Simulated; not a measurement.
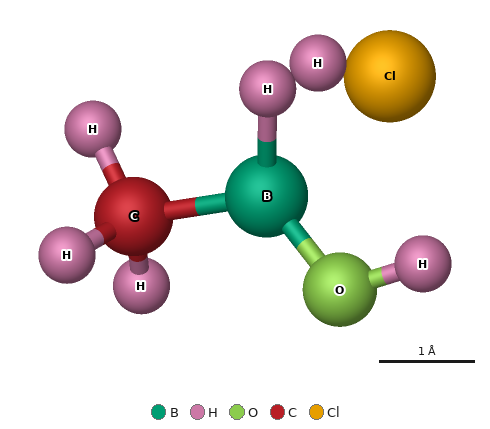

Fig. 1: The starting structure (ball-and-stick view, seen at a tilt). Bond lengths as drawn: B–C 1.56 Å, B–H 1.35 Å, B–O 1.35 Å, C–H 1.09 to 1.10 Å and H–O 0.97 Å.

## Run report: CH₆BClO, molecular dynamics (part 1 of 4)

System: CH₆BClO.
Method: RKS B3LYP/6-31G*.

It belongs to a series of runs on one base structure; here: dynamics from the highest image of the converged band.

Input:
```yaml
crystal:
  periodic: [false, false, false]
  atoms:
    - { symbol: B, position_ang: [-0.057943, 0.020969, -0.08557] }
    - { symbol: H, position_ang: [-0.13671, -0.097667, 1.260092] }
    - { symbol: O, position_ang: [1.022095, -0.605441, -0.610445] }
    - { symbol: H, position_ang: [1.85662, -0.468564, -0.140625] }
    - { symbol: C, position_ang: [-1.480242, 0.03252, -0.729192] }
    - { symbol: H, position_ang: [-1.875315, -0.990934, -0.778942] }
    - { symbol: H, position_ang: [-2.195697, 0.648648, -0.178065] }
    - { symbol: H, position_ang: [-1.42064, 0.413348, -1.754736] }
    - { symbol: Cl, position_ang: [0.533868, 2.211642, 0.39912] }
    - { symbol: H, position_ang: [0.129064, 0.806878, 1.177465] }
basis:
  gaussian: { orbitals: "6-31G*" }
hamiltonian:
  xc: b3lyp
md:
  timestep: 0.5
  n_steps: 187
  ensemble: nve
  temperature: 300.0
  initial_velocities: maxwell_boltzmann
  seed: 3369
```

Run as:
```bash
dft run input.yaml --threads 1 --pin off --max-ram 2048MiB --backend cpu --events-out ev --progress --plain --runs-dir out
```

Output:
```
Engine: dft, aarch64-unknown-linux-gnu
Functional definition: B3LYP
  parameter a0 = 0.2
  parameter ax = 0.72
  parameter ac = 0.81
  exchange = (1 - a0 - ax)*slater_x + ax*b88_x + a0*exact_x
  correlation = (1 - ac)*vwn_rpa_c + ac*lyp_c
854 factors; integrals over basis functions are off by at most 6.1e-4 eV
mean field evaluation 1: about -16374.4446 eV, gradient 5.8e1 eV
mean field evaluation 2: about -16367.1087 eV, gradient 8.5e1 eV
mean field evaluation 4: about -16381.1129 eV, gradient 2.5e0 eV
mean field evaluation 8: about -16381.1373 eV, gradient 1.9e-1 eV
mean field evaluation 16: about -16381.1374 eV, gradient 1.0e-5 eV
mean field -16381.13736877 eV, -601.9956947687 hartree, gradient 1.0e-5 eV, S^2 0.000000; 0 other end points of the search recorded, 0 dependent functions left out
the calculation of the forces begins
reference -16381.13757180 eV, -601.9957022299 hartree; 21, 21 occupied and 55, 55 virtual orbitals, 854 factors
md step     0: t =     0.00 fs  T =   300.0 K  F+E_penalty+E_count = -16381.13736877 eV  E_kin = 0.310224 eV  conserved = -16380.82714478 eV  (26 SCF iters)
these checks for a lower state are left out or cut short: starts, cluster_reference, orbital_swaps, neighbouring_geometries, increment
854 factors; integrals over basis functions are off by at most 6.3e-4 eV
mean field -16381.13121410 eV, -601.9954685885 hartree, gradient 5.7e-6 eV, S^2 0.000000; 0 other end points of the search recorded, 0 dependent functions left out
the calculation of the forces begins
reference -16381.13141756 eV, -601.9954760656 hartree; 21, 21 occupied and 55, 55 virtual orbitals, 854 factors
md step     1: t =     0.50 fs  T =   294.2 K  F+E_penalty+E_count = -16381.13121410 eV  E_kin = 0.304210 eV  conserved = -16380.82700435 eV  (29 SCF iters)
[... from here on the SCF iterations and repeated set-up lines of each step are left out, up to the last step ...]
md step     2: t =     1.00 fs  T =   278.3 K  F+E_penalty+E_count = -16381.11451955 eV  E_kin = 0.287777 eV  conserved = -16380.82674296 eV  (29 SCF iters)
md step     3: t =     1.50 fs  T =   256.1 K  F+E_penalty+E_count = -16381.09123638 eV  E_kin = 0.264792 eV  conserved = -16380.82644456 eV  (29 SCF iters)
md step     4: t =     2.00 fs  T =   231.9 K  F+E_penalty+E_count = -16381.06598850 eV  E_kin = 0.239810 eV  conserved = -16380.82617894 eV  (29 SCF iters)
md step     5: t =     2.50 fs  T =   209.8 K  F+E_penalty+E_count = -16381.04294591 eV  E_kin = 0.216952 eV  conserved = -16380.82599361 eV  (29 SCF iters)
md step     6: t =     3.00 fs  T =   192.6 K  F+E_penalty+E_count = -16381.02503827 eV  E_kin = 0.199124 eV  conserved = -16380.82591393 eV  (30 SCF iters)
md step     7: t =     3.50 fs  T =   181.4 K  F+E_penalty+E_count = -16381.01352259 eV  E_kin = 0.187576 eV  conserved = -16380.82594704 eV  (25 SCF iters)
md step     8: t =     4.00 fs  T =   175.8 K  F+E_penalty+E_count = -16381.00786605 eV  E_kin = 0.181784 eV  conserved = -16380.82608225 eV  (24 SCF iters)
md step     9: t =     4.50 fs  T =   173.7 K  F+E_penalty+E_count = -16381.00593005 eV  E_kin = 0.179639 eV  conserved = -16380.82629057 eV  (29 SCF iters)
md step    10: t =     5.00 fs  T =   172.1 K  F+E_penalty+E_count = -16381.00447275 eV  E_kin = 0.177953 eV  conserved = -16380.82652001 eV  (29 SCF iters)
md step    11: t =     5.50 fs  T =   167.6 K  F+E_penalty+E_count = -16381.00000928 eV  E_kin = 0.173313 eV  conserved = -16380.82669609 eV  (30 SCF iters)
md step    12: t =     6.00 fs  T =   157.9 K  F+E_penalty+E_count = -16380.98999082 eV  E_kin = 0.163254 eV  conserved = -16380.82673677 eV  (30 SCF iters)
md step    13: t =     6.50 fs  T =   142.6 K  F+E_penalty+E_count = -16380.97405208 eV  E_kin = 0.147465 eV  conserved = -16380.82658711 eV  (28 SCF iters)
md step    14: t =     7.00 fs  T =   124.3 K  F+E_penalty+E_count = -16380.95477891 eV  E_kin = 0.128511 eV  conserved = -16380.82626770 eV  (29 SCF iters)
md step    15: t =     7.50 fs  T =   107.7 K  F+E_penalty+E_count = -16380.93729187 eV  E_kin = 0.111391 eV  conserved = -16380.82590038 eV  (24 SCF iters)
md step    16: t =     8.00 fs  T =    98.3 K  F+E_penalty+E_count = -16380.92732233 eV  E_kin = 0.101655 eV  conserved = -16380.82566741 eV  (23 SCF iters)
md step    17: t =     8.50 fs  T =    99.4 K  F+E_penalty+E_count = -16380.92845166 eV  E_kin = 0.102748 eV  conserved = -16380.82570337 eV  (24 SCF iters)
md step    18: t =     9.00 fs  T =   110.4 K  F+E_penalty+E_count = -16380.94011025 eV  E_kin = 0.114111 eV  conserved = -16380.82599891 eV  (23 SCF iters)
md step    19: t =     9.50 fs  T =   127.0 K  F+E_penalty+E_count = -16380.95771342 eV  E_kin = 0.131305 eV  conserved = -16380.82640870 eV  (26 SCF iters)
md step    20: t =    10.00 fs  T =   143.2 K  F+E_penalty+E_count = -16380.97483948 eV  E_kin = 0.148089 eV  conserved = -16380.82675009 eV  (29 SCF iters)
md step    21: t =    10.50 fs  T =   153.8 K  F+E_penalty+E_count = -16380.98599781 eV  E_kin = 0.159089 eV  conserved = -16380.82690903 eV  (29 SCF iters)
md step    22: t =    11.00 fs  T =   156.3 K  F+E_penalty+E_count = -16380.98844842 eV  E_kin = 0.161578 eV  conserved = -16380.82687036 eV  (29 SCF iters)
md step    23: t =    11.50 fs  T =   150.7 K  F+E_penalty+E_count = -16380.98253398 eV  E_kin = 0.155845 eV  conserved = -16380.82668926 eV  (29 SCF iters)
md step    24: t =    12.00 fs  T =   139.7 K  F+E_penalty+E_count = -16380.97090537 eV  E_kin = 0.144461 eV  conserved = -16380.82644408 eV  (29 SCF iters)
md step    25: t =    12.50 fs  T =   126.8 K  F+E_penalty+E_count = -16380.95732701 eV  E_kin = 0.131122 eV  conserved = -16380.82620457 eV  (29 SCF iters)
md step    26: t =    13.00 fs  T =   115.6 K  F+E_penalty+E_count = -16380.94556019 eV  E_kin = 0.119539 eV  conserved = -16380.82602097 eV  (24 SCF iters)
md step    27: t =    13.50 fs  T =   108.9 K  F+E_penalty+E_count = -16380.93852927 eV  E_kin = 0.112605 eV  conserved = -16380.82592442 eV  (25 SCF iters)
md step    28: t =    14.00 fs  T =   108.2 K  F+E_penalty+E_count = -16380.93779254 eV  E_kin = 0.111863 eV  conserved = -16380.82593000 eV  (24 SCF iters)
md step    29: t =    14.50 fs  T =   113.4 K  F+E_penalty+E_count = -16380.94328626 eV  E_kin = 0.117249 eV  conserved = -16380.82603731 eV  (24 SCF iters)
md step    30: t =    15.00 fs  T =   122.9 K  F+E_penalty+E_count = -16380.95333661 eV  E_kin = 0.127109 eV  conserved = -16380.82622809 eV  (25 SCF iters)
md step    31: t =    15.50 fs  T =   134.0 K  F+E_penalty+E_count = -16380.96497843 eV  E_kin = 0.138517 eV  conserved = -16380.82646100 eV  (29 SCF iters)
md step    32: t =    16.00 fs  T =   143.1 K  F+E_penalty+E_count = -16380.97464263 eV  E_kin = 0.147972 eV  conserved = -16380.82667033 eV  (29 SCF iters)
md step    33: t =    16.50 fs  T =   147.4 K  F+E_penalty+E_count = -16380.97921606 eV  E_kin = 0.152442 eV  conserved = -16380.82677389 eV  (29 SCF iters)
md step    34: t =    17.00 fs  T =   145.6 K  F+E_penalty+E_count = -16380.97731164 eV  E_kin = 0.150611 eV  conserved = -16380.82670096 eV  (29 SCF iters)
md step    35: t =    17.50 fs  T =   139.1 K  F+E_penalty+E_count = -16380.97030610 eV  E_kin = 0.143869 eV  conserved = -16380.82643707 eV  (30 SCF iters)
md step    36: t =    18.00 fs  T =   131.9 K  F+E_penalty+E_count = -16380.96247699 eV  E_kin = 0.136415 eV  conserved = -16380.82606164 eV  (29 SCF iters)
md step    37: t =    18.50 fs  T =   129.6 K  F+E_penalty+E_count = -16380.95971786 eV  E_kin = 0.133982 eV  conserved = -16380.82573609 eV  (30 SCF iters)
md step    38: t =    19.00 fs  T =   136.8 K  F+E_penalty+E_count = -16380.96706382 eV  E_kin = 0.141440 eV  conserved = -16380.82562339 eV  (25 SCF iters)
md step    39: t =    19.50 fs  T =   155.2 K  F+E_penalty+E_count = -16380.98625439 eV  E_kin = 0.160472 eV  conserved = -16380.82578234 eV  (29 SCF iters)
md step    40: t =    20.00 fs  T =   182.5 K  F+E_penalty+E_count = -16381.01486122 eV  E_kin = 0.188733 eV  conserved = -16380.82612828 eV  (28 SCF iters)
md step    41: t =    20.50 fs  T =   213.8 K  F+E_penalty+E_count = -16381.04754225 eV  E_kin = 0.221046 eV  conserved = -16380.82649625 eV  (25 SCF iters)
md step    42: t =    21.00 fs  T =   243.5 K  F+E_penalty+E_count = -16381.07852495 eV  E_kin = 0.251780 eV  conserved = -16380.82674452 eV  (25 SCF iters)
md step    43: t =    21.50 fs  T =   267.9 K  F+E_penalty+E_count = -16381.10380686 eV  E_kin = 0.276990 eV  conserved = -16380.82681651 eV  (25 SCF iters)
md step    44: t =    22.00 fs  T =   285.6 K  F+E_penalty+E_count = -16381.12212024 eV  E_kin = 0.295383 eV  conserved = -16380.82673730 eV  (25 SCF iters)
md step    45: t =    22.50 fs  T =   297.9 K  F+E_penalty+E_count = -16381.13464647 eV  E_kin = 0.308069 eV  conserved = -16380.82657759 eV  (25 SCF iters)
md step    46: t =    23.00 fs  T =   307.1 K  F+E_penalty+E_count = -16381.14398977 eV  E_kin = 0.317571 eV  conserved = -16380.82641893 eV  (25 SCF iters)
md step    47: t =    23.50 fs  T =   315.8 K  F+E_penalty+E_count = -16381.15293448 eV  E_kin = 0.326598 eV  conserved = -16380.82633601 eV  (25 SCF iters)
md step    48: t =    24.00 fs  T =   325.8 K  F+E_penalty+E_count = -16381.16330094 eV  E_kin = 0.336916 eV  conserved = -16380.82638531 eV  (25 SCF iters)
md step    49: t =    24.50 fs  T =   337.0 K  F+E_penalty+E_count = -16381.17508245 eV  E_kin = 0.348486 eV  conserved = -16380.82659676 eV  (25 SCF iters)
md step    50: t =    25.00 fs  T =   347.2 K  F+E_penalty+E_count = -16381.18602616 eV  E_kin = 0.359071 eV  conserved = -16380.82695518 eV  (25 SCF iters)
md step    51: t =    25.50 fs  T =   352.5 K  F+E_penalty+E_count = -16381.19192926 eV  E_kin = 0.364555 eV  conserved = -16380.82737431 eV  (24 SCF iters)
md step    52: t =    26.00 fs  T =   348.4 K  F+E_penalty+E_count = -16381.18799719 eV  E_kin = 0.360317 eV  conserved = -16380.82768053 eV  (25 SCF iters)
md step    53: t =    26.50 fs  T =   332.4 K  F+E_penalty+E_count = -16381.17139692 eV  E_kin = 0.343740 eV  conserved = -16380.82765686 eV  (25 SCF iters)
md step    54: t =    27.00 fs  T =   306.7 K  F+E_penalty+E_count = -16381.14430685 eV  E_kin = 0.317137 eV  conserved = -16380.82717024 eV  (24 SCF iters)
md step    55: t =    27.50 fs  T =   279.7 K  F+E_penalty+E_count = -16381.11555751 eV  E_kin = 0.289215 eV  conserved = -16380.82634203 eV  (25 SCF iters)
md step    56: t =    28.00 fs  T =   264.0 K  F+E_penalty+E_count = -16381.09852906 eV  E_kin = 0.272946 eV  conserved = -16380.82558273 eV  (25 SCF iters)
md step    57: t =    28.50 fs  T =   270.5 K  F+E_penalty+E_count = -16381.10505030 eV  E_kin = 0.279707 eV  conserved = -16380.82534357 eV  (25 SCF iters)
md step    58: t =    29.00 fs  T =   302.8 K  F+E_penalty+E_count = -16381.13889939 eV  E_kin = 0.313139 eV  conserved = -16380.82576080 eV  (26 SCF iters)
md step    59: t =    29.50 fs  T =   355.1 K  F+E_penalty+E_count = -16381.19380974 eV  E_kin = 0.367233 eV  conserved = -16380.82657634 eV  (25 SCF iters)
md step    60: t =    30.00 fs  T =   415.6 K  F+E_penalty+E_count = -16381.25713085 eV  E_kin = 0.429740 eV  conserved = -16380.82739108 eV  (25 SCF iters)
md step    61: t =    30.50 fs  T =   471.7 K  F+E_penalty+E_count = -16381.31570844 eV  E_kin = 0.487774 eV  conserved = -16380.82793443 eV  (25 SCF iters)
md step    62: t =    31.00 fs  T =   514.5 K  F+E_penalty+E_count = -16381.36013895 eV  E_kin = 0.532009 eV  conserved = -16380.82813016 eV  (25 SCF iters)
md step    63: t =    31.50 fs  T =   539.8 K  F+E_penalty+E_count = -16381.38623307 eV  E_kin = 0.558205 eV  conserved = -16380.82802836 eV  (25 SCF iters)
md step    64: t =    32.00 fs  T =   548.1 K  F+E_penalty+E_count = -16381.39449045 eV  E_kin = 0.566758 eV  conserved = -16380.82773291 eV  (25 SCF iters)
md step    65: t =    32.50 fs  T =   542.8 K  F+E_penalty+E_count = -16381.38865772 eV  E_kin = 0.561309 eV  conserved = -16380.82734888 eV  (25 SCF iters)
md step    66: t =    33.00 fs  T =   529.2 K  F+E_penalty+E_count = -16381.37414997 eV  E_kin = 0.547194 eV  conserved = -16380.82695558 eV  (25 SCF iters)
md step    67: t =    33.50 fs  T =   512.7 K  F+E_penalty+E_count = -16381.35679455 eV  E_kin = 0.530198 eV  conserved = -16380.82659692 eV  (26 SCF iters)
md step    68: t =    34.00 fs  T =   498.8 K  F+E_penalty+E_count = -16381.34207237 eV  E_kin = 0.515783 eV  conserved = -16380.82628919 eV  (26 SCF iters)
md step    69: t =    34.50 fs  T =   492.0 K  F+E_penalty+E_count = -16381.33476503 eV  E_kin = 0.508727 eV  conserved = -16380.82603835 eV  (26 SCF iters)
md step    70: t =    35.00 fs  T =   496.0 K  F+E_penalty+E_count = -16381.33877446 eV  E_kin = 0.512919 eV  conserved = -16380.82585596 eV  (26 SCF iters)
md step    71: t =    35.50 fs  T =   513.6 K  F+E_penalty+E_count = -16381.35689340 eV  E_kin = 0.531126 eV  conserved = -16380.82576718 eV  (25 SCF iters)
md step    72: t =    36.00 fs  T =   546.0 K  F+E_penalty+E_count = -16381.39040746 eV  E_kin = 0.564597 eV  conserved = -16380.82581024 eV  (25 SCF iters)
md step    73: t =    36.50 fs  T =   592.3 K  F+E_penalty+E_count = -16381.43853102 eV  E_kin = 0.612500 eV  conserved = -16380.82603102 eV  (25 SCF iters)
md step    74: t =    37.00 fs  T =   649.2 K  F+E_penalty+E_count = -16381.49778264 eV  E_kin = 0.671314 eV  conserved = -16380.82646832 eV  (25 SCF iters)
md step    75: t =    37.50 fs  T =   710.2 K  F+E_penalty+E_count = -16381.56152809 eV  E_kin = 0.734399 eV  conserved = -16380.82712911 eV  (25 SCF iters)
md step    76: t =    38.00 fs  T =   766.0 K  F+E_penalty+E_count = -16381.62006170 eV  E_kin = 0.792108 eV  conserved = -16380.82795329 eV  (25 SCF iters)
md step    77: t =    38.50 fs  T =   805.5 K  F+E_penalty+E_count = -16381.66175852 eV  E_kin = 0.832992 eV  conserved = -16380.82876676 eV  (25 SCF iters)
md step    78: t =    39.00 fs  T =   818.8 K  F+E_penalty+E_count = -16381.67593394 eV  E_kin = 0.846685 eV  conserved = -16380.82924846 eV  (25 SCF iters)
md step    79: t =    39.50 fs  T =   801.4 K  F+E_penalty+E_count = -16381.65772381 eV  E_kin = 0.828733 eV  conserved = -16380.82899086 eV  (27 SCF iters)
md step    80: t =    40.00 fs  T =   760.2 K  F+E_penalty+E_count = -16381.61388471 eV  E_kin = 0.786143 eV  conserved = -16380.82774142 eV  (28 SCF iters)
md step    81: t =    40.50 fs  T =   715.5 K  F+E_penalty+E_count = -16381.56573028 eV  E_kin = 0.739909 eV  conserved = -16380.82582118 eV  (28 SCF iters)
md step    82: t =    41.00 fs  T =   695.4 K  F+E_penalty+E_count = -16381.54340361 eV  E_kin = 0.719101 eV  conserved = -16380.82430287 eV  (28 SCF iters)
md step    83: t =    41.50 fs  T =   720.8 K  F+E_penalty+E_count = -16381.56977497 eV  E_kin = 0.745414 eV  conserved = -16380.82436140 eV  (28 SCF iters)
md step    84: t =    42.00 fs  T =   790.6 K  F+E_penalty+E_count = -16381.64372529 eV  E_kin = 0.817594 eV  conserved = -16380.82613176 eV  (28 SCF iters)
md step    85: t =    42.50 fs  T =   880.0 K  F+E_penalty+E_count = -16381.73846302 eV  E_kin = 0.909983 eV  conserved = -16380.82848040 eV  (28 SCF iters)
md step    86: t =    43.00 fs  T =   955.2 K  F+E_penalty+E_count = -16381.81781905 eV  E_kin = 0.987758 eV  conserved = -16380.83006151 eV  (27 SCF iters)
md step    87: t =    43.50 fs  T =   992.0 K  F+E_penalty+E_count = -16381.85608825 eV  E_kin = 1.025773 eV  conserved = -16380.83031515 eV  (28 SCF iters)
md step    88: t =    44.00 fs  T =   984.1 K  F+E_penalty+E_count = -16381.84716081 eV  E_kin = 1.017664 eV  conserved = -16380.82949631 eV  (28 SCF iters)
md step    89: t =    44.50 fs  T =   941.3 K  F+E_penalty+E_count = -16381.80160691 eV  E_kin = 0.973422 eV  conserved = -16380.82818504 eV  (28 SCF iters)
md step    90: t =    45.00 fs  T =   881.4 K  F+E_penalty+E_count = -16381.73831202 eV  E_kin = 0.911411 eV  conserved = -16380.82690066 eV  (28 SCF iters)
md step    91: t =    45.50 fs  T =   822.5 K  F+E_penalty+E_count = -16381.67651410 eV  E_kin = 0.850556 eV  conserved = -16380.82595791 eV  (25 SCF iters)
md step    92: t =    46.00 fs  T =   778.7 K  F+E_penalty+E_count = -16381.63072161 eV  E_kin = 0.805257 eV  conserved = -16380.82546486 eV  (25 SCF iters)
md step    93: t =    46.50 fs  T =   757.6 K  F+E_penalty+E_count = -16381.60875142 eV  E_kin = 0.783372 eV  conserved = -16380.82537915 eV  (25 SCF iters)
md step    94: t =    47.00 fs  T =   760.6 K  F+E_penalty+E_count = -16381.61212835 eV  E_kin = 0.786544 eV  conserved = -16380.82558445 eV  (25 SCF iters)
md step    95: t =    47.50 fs  T =   785.0 K  F+E_penalty+E_count = -16381.63772070 eV  E_kin = 0.811760 eV  conserved = -16380.82596024 eV  (25 SCF iters)
md step    96: t =    48.00 fs  T =   825.0 K  F+E_penalty+E_count = -16381.67956317 eV  E_kin = 0.853142 eV  conserved = -16380.82642086 eV  (25 SCF iters)
md step    97: t =    48.50 fs  T =   873.6 K  F+E_penalty+E_count = -16381.73025246 eV  E_kin = 0.903333 eV  conserved = -16380.82691921 eV  (27 SCF iters)
md step    98: t =    49.00 fs  T =   922.9 K  F+E_penalty+E_count = -16381.78180870 eV  E_kin = 0.954377 eV  conserved = -16380.82743205 eV  (27 SCF iters)
md step    99: t =    49.50 fs  T =   965.3 K  F+E_penalty+E_count = -16381.82618737 eV  E_kin = 0.998244 eV  conserved = -16380.82794336 eV  (27 SCF iters)
md step   100: t =    50.00 fs  T =   993.4 K  F+E_penalty+E_count = -16381.85568391 eV  E_kin = 1.027259 eV  conserved = -16380.82842536 eV  (27 SCF iters)
md step   101: t =    50.50 fs  T =  1000.6 K  F+E_penalty+E_count = -16381.86353481 eV  E_kin = 1.034739 eV  conserved = -16380.82879601 eV  (27 SCF iters)
md step   102: t =    51.00 fs  T =   983.0 K  F+E_penalty+E_count = -16381.84533274 eV  E_kin = 1.016476 eV  conserved = -16380.82885698 eV  (27 SCF iters)
md step   103: t =    51.50 fs  T =   941.7 K  F+E_penalty+E_count = -16381.80205223 eV  E_kin = 0.973752 eV  conserved = -16380.82830057 eV  (27 SCF iters)
md step   104: t =    52.00 fs  T =   887.1 K  F+E_penalty+E_count = -16381.74427548 eV  E_kin = 0.917318 eV  conserved = -16380.82695702 eV  (27 SCF iters)
```

A run of the B3LYP/6-31G* dynamics calculation behind this (10 atoms in its input) needed 9.8 min of wall time on one thread of Arm Neoverse V2, with a peak memory of 0.17 GiB. The host was shared, and the program was a development build.
